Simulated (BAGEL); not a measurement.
# CH5BFNO (SMILES COB(N)F): HF/cc-pVDZ (density fitting with cc-pvqz-jkfit)

What is the vertical ionisation energy of CH5BFNO at HF/cc-pVDZ (density fitting with cc-pvqz-jkfit)? 

The results are computed with BAGEL 1.2.2.

5 further runs of the same task are left out: 4 that didn't finish, 1 set aside as unsound or not needed.

## Step 1: The molecule

CH5BFNO has 10 atoms, charge 0, and is taken as a singlet. SMILES: `COB(N)F`. The coordinates come from a PBE0-D4/def2-TZVP relaxation. This is one conformer, not always the lowest.

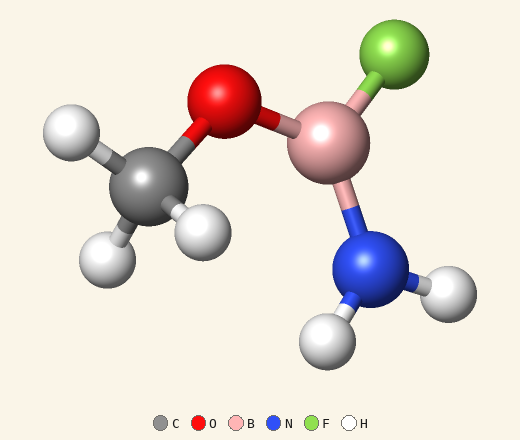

The structure, seen from a chosen angle (carbon grey, oxygen red, boron pink, nitrogen blue, fluorine green, hydrogen white).

## Step 2: The energy at HF/cc-pVDZ (density fitting with cc-pvqz-jkfit)

The input, input.json:

```json
{ "bagel": [

{
  "title": "molecule",
  "basis": "cc-pvdz.json",
  "df_basis": "cc-pvqz-jkfit",
  "angstrom": "true",
  "geometry": [
    { "atom": "C", "xyz": [   -1.333500,    0.263000,   -0.477800 ] },
    { "atom": "O", "xyz": [   -0.091800,    0.111300,   -1.118500 ] },
    { "atom": "B", "xyz": [    1.035100,   -0.141800,   -0.402100 ] },
    { "atom": "N", "xyz": [    1.089100,   -0.275300,    0.995100 ] },
    { "atom": "F", "xyz": [    2.166400,   -0.269400,   -1.105200 ] },
    { "atom": "H", "xyz": [   -1.324800,    1.107400,    0.220800 ] },
    { "atom": "H", "xyz": [   -1.619300,   -0.645300,    0.064900 ] },
    { "atom": "H", "xyz": [   -2.085400,    0.457300,   -1.242600 ] },
    { "atom": "H", "xyz": [    0.293200,   -0.194900,    1.599400 ] },
    { "atom": "H", "xyz": [    1.953900,   -0.463200,    1.468800 ] }
  ]
},
{
  "title": "hf"
},
{
  "title": "print",
  "file": "orbitals.molden",
  "orbitals": "true"
}

]}
```

The basis set cc-pVDZ is read from a file made from the Basis Set Exchange's data (not shown).

Launch:

```sh
BAGEL_NUM_THREADS=1 BAGEL input.json > input.out
```

Log:

```text
* using 1 threads per process

  ===============================================================
  ===============================================================

  *** Geometry ***

  { "atom" : "C", "xyz" : [     -2.519950,      0.496998,     -0.902911 ] },
  { "atom" : "O", "xyz" : [     -0.173477,      0.210327,     -2.113659 ] },
  { "atom" : "B", "xyz" : [      1.956056,     -0.267963,     -0.759859 ] },
  { "atom" : "N", "xyz" : [      2.058101,     -0.520242,      1.880466 ] },
  { "atom" : "F", "xyz" : [      4.093903,     -0.509092,     -2.088525 ] },
  { "atom" : "H", "xyz" : [     -2.503509,      2.092683,      0.417252 ] },
  { "atom" : "H", "xyz" : [     -3.060034,     -1.219440,      0.122643 ] },
  { "atom" : "H", "xyz" : [     -3.940835,      0.864172,     -2.348174 ] },
  { "atom" : "H", "xyz" : [      0.554068,     -0.368308,      3.022428 ] },
  { "atom" : "H", "xyz" : [      3.692336,     -0.875321,      2.775630 ] },

  Number of auxiliary basis functions:      785

  Since a DF basis is specified, we compute 2- and 3-index integrals:
    o Being stored without compression. Storage requirement is 0.057 GB

  Number of basis functions:       95
  Number of electrons      :       40

    * METHOD: MOLECULE                             0.99

  *** RHF ***

  === Nuclear Repulsion ===
   174.4582555225

      * DIIS with orbital gradients will be used.

  === RHF iteration (cc-pvdz.json) ===
      0       -294.08771161          0.01668774           0.17
      1       -294.31384061          0.00957924           0.16
      2       -294.38387367          0.00130512           0.17
      3       -294.38532697          0.00043831           0.16
      4       -294.38545794          0.00009520           0.15
      5       -294.38546544          0.00001956           0.16
      6       -294.38546584          0.00000786           0.15
      7       -294.38546591          0.00000197           0.15
      8       -294.38546591          0.00000078           0.15
      9       -294.38546591          0.00000026           0.15
     10       -294.38546591          0.00000010           0.13
     11       -294.38546591          0.00000003           0.11
     12       -294.38546591          0.00000001           0.11
     13       -294.38546591          0.00000000           0.13
    * SCF iteration converged.

    * Permanent dipole moment:
           (    0.765857,    -0.018005,    -1.244875) a.u.

    * METHOD: HF                                   2.41

    * METHOD: PRINT                                0.01

  ===============================================================
```

It took 3.9 s on 1 thread of Intel Xeon 6975P-C (Granite Rapids), shared host; peak memory 0.18 GiB.

## Step 3: The doublet cation at the same level

The input, input.json:

```json
{ "bagel" : [

{
  "title" : "molecule",
  "basis" : "cc-pvdz.json",
  "df_basis" : "cc-pvqz-jkfit",
  "angstrom" : true,
  "geometry" : [
    { "atom" : "C", "xyz" : [   -1.333500,    0.263000,   -0.477800 ] },
    { "atom" : "O", "xyz" : [   -0.091800,    0.111300,   -1.118500 ] },
    { "atom" : "B", "xyz" : [    1.035100,   -0.141800,   -0.402100 ] },
    { "atom" : "N", "xyz" : [    1.089100,   -0.275300,    0.995100 ] },
    { "atom" : "F", "xyz" : [    2.166400,   -0.269400,   -1.105200 ] },
    { "atom" : "H", "xyz" : [   -1.324800,    1.107400,    0.220800 ] },
    { "atom" : "H", "xyz" : [   -1.619300,   -0.645300,    0.064900 ] },
    { "atom" : "H", "xyz" : [   -2.085400,    0.457300,   -1.242600 ] },
    { "atom" : "H", "xyz" : [    0.293200,   -0.194900,    1.599400 ] },
    { "atom" : "H", "xyz" : [    1.953900,   -0.463200,    1.468800 ] }
  ]
},
{
  "title" : "rohf",
  "charge" : 1,
  "nopen" : 1
},
{
  "title" : "print",
  "file" : "orbitals.molden",
  "orbitals" : true
}

]}
```

The basis set cc-pVDZ is read from a file made from the Basis Set Exchange's data (not shown).

Launch:

```sh
BAGEL_NUM_THREADS=1 BAGEL input.json > input.out
```

Log:

```text
* using 1 threads per process

  ===============================================================
  ===============================================================

  *** Geometry ***

  { "atom" : "C", "xyz" : [     -2.519950,      0.496998,     -0.902911 ] },
  { "atom" : "O", "xyz" : [     -0.173477,      0.210327,     -2.113659 ] },
  { "atom" : "B", "xyz" : [      1.956056,     -0.267963,     -0.759859 ] },
  { "atom" : "N", "xyz" : [      2.058101,     -0.520242,      1.880466 ] },
  { "atom" : "F", "xyz" : [      4.093903,     -0.509092,     -2.088525 ] },
  { "atom" : "H", "xyz" : [     -2.503509,      2.092683,      0.417252 ] },
  { "atom" : "H", "xyz" : [     -3.060034,     -1.219440,      0.122643 ] },
  { "atom" : "H", "xyz" : [     -3.940835,      0.864172,     -2.348174 ] },
  { "atom" : "H", "xyz" : [      0.554068,     -0.368308,      3.022428 ] },
  { "atom" : "H", "xyz" : [      3.692336,     -0.875321,      2.775630 ] },

  Number of auxiliary basis functions:      785

  Since a DF basis is specified, we compute 2- and 3-index integrals:
    o Being stored without compression. Storage requirement is 0.057 GB

  Number of basis functions:       95
  Number of electrons      :       40

    * METHOD: MOLECULE                             0.74

  *** Open-shell HF ***

  === Nuclear Repulsion ===
   174.4582555225

      * DIIS with orbital gradients will be used.

  === ROHF iteration (cc-pvdz.json) ===
      0       -293.67688973          0.03232088           0.32
      1       -293.89215163          0.02214908           0.30
      2       -293.95715631          0.01143157           0.29
      3       -293.99228001          0.00343799           0.31
      4       -294.00202189          0.00208632           0.31
      5       -294.00687113          0.00128883           0.30
      6       -294.00880850          0.00053583           0.31
      7       -294.00989299          0.00035947           0.23
      8       -294.00989824          0.00016734           0.25
      9       -294.01008871          0.00003987           0.28
     10       -294.01014983          0.00001613           0.25
     11       -294.01016802          0.00000584           0.28
     12       -294.01015682          0.00000220           0.30
     13       -294.01015778          0.00000118           0.27
     14       -294.01015690          0.00000060           0.29
     15       -294.01015686          0.00000018           0.32
     16       -294.01015730          0.00000015           0.28
     17       -294.01015729          0.00000013           0.29
     18       -294.01015728          0.00000012           0.25
     19       -294.01015723          0.00000010           0.28
     20       -294.01015720          0.00000007           0.30
     21       -294.01015726          0.00000004           0.30
     22       -294.01015725          0.00000002           0.31
     23       -294.01015724          0.00000001           0.30
     24       -294.01015723          0.00000001           0.26
    * SCF iteration converged.

    * S^2 (ROHF) is 0.7500

    * Permanent dipole moment:
           (    1.997443,    -0.244102,    -1.030126) a.u.

    * METHOD: ROHF                                 7.54

    * METHOD: PRINT                                0.02

  ===============================================================
```

Run time: 8.7 s. Hardware: 1 thread of Intel Xeon 6975P-C (Granite Rapids), shared host; peak memory 0.18 GiB.

## Step 4: Summary of results

At HF/cc-pVDZ (density fitting with cc-pvqz-jkfit):

| quantity | value |
| --- | --- |
| singlet CH5BFNO: total energy | -294.38547 Eh |
| singlet CH5BFNO: dipole moment | 3.72 D |
| singlet CH5BFNO: HOMO energy | -11.54 eV |
| singlet CH5BFNO: LUMO energy | 4.63 eV |
| singlet CH5BFNO: HOMO–LUMO gap | 16.16 eV |
| doublet cation: total energy | -294.01016 Eh |
| doublet cation: ⟨S²⟩ | 0.750 |
| vertical ionisation energy (to the doublet cation) | 10.213 eV |

**Reading.** Removing an electron at fixed nuclei costs 10.21 eV (985 kJ/mol). −ε(HOMO) before ionisation, 11.54 eV, is 1.32 eV above this ionisation energy.
